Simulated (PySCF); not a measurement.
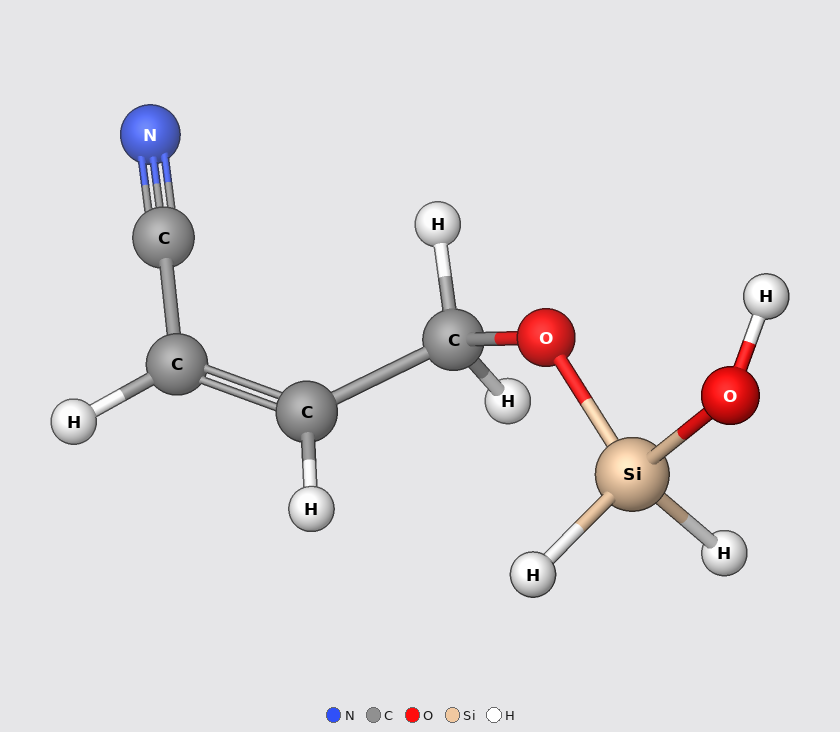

Geometry: an end point of a reaction path computed with GFN2-xTB. Method: PBE0/pcSseg-1, gas phase (PySCF 2.14.0).

What does the calculation give?

The species is C4H7NO2Si (`N#C/C=C\CO[SiH2]O`).
- dipole moment: 2.63 D
- HOMO energy (Kohn–Sham orbital): −8.28 eV
- LUMO energy (Kohn–Sham orbital): −1.75 eV
- HOMO–LUMO gap: 6.53 eV

Cost: the PBE0/pcSseg-1 NMR shielding run behind this (15 atoms in its input) took 21 s (wall time) on one thread of Arm Neoverse V1, with a peak memory of 0.83 GiB. The host was shared with other jobs.
